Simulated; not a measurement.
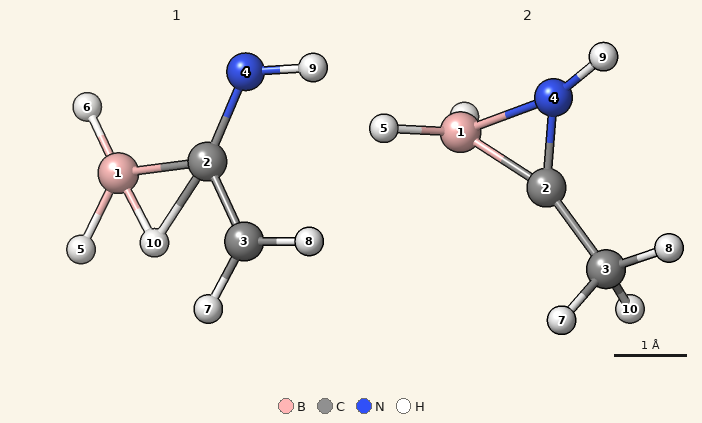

Two geometries of C₂H₆BN, drawn at one scale. One is the start of a relaxation, the other its converged end. The picture is a ball-and-stick view, seen at a tilt.

Theory: RKS PBE-D4/def2-SVP. (force threshold 0.03 eV/Å; at most 250 steps)

Which of the two is the end point?

Structure 2 is the relaxed one. Over 24 accepted moves (27 points after the start) the energy falls by 5.671 eV. Largest force component: 4.6 eV/Å at the start, 0.023 eV/Å at the end. The line search rejected the trial steps at points 12, 23, 25 of the run, counted from 0. The largest moves after the best rigid fit, 1.98 Å, are those of H5 and H10. By element the largest moves are H 1.98 Å, N 0.72 Å, B 0.59 Å, C 0.49 Å. Near-neighbour distances that change, for instance: B1–H10 1.150 → 3.438 Å, B1–N4 2.526 → 1.638 Å, C2–H10 1.462 → 2.118 Å, C3–H10 1.670 → 1.110 Å. New bonds form: C3–H10 (1.67 → 1.11 Å). Bonds break: B1–H10 (1.15 → 3.44 Å). Bond angles that change, for instance: B1–C2–N4 119.5° → 68.7°, B1–C2–C3 117.3° → 158.5°, C2–N4–H9 117.8° → 131.9°. Among other motions, torsion angles change about B1–C2 by about 85°. Cost: 44 s on 2 threads of Arm Neoverse V1 (shared host).
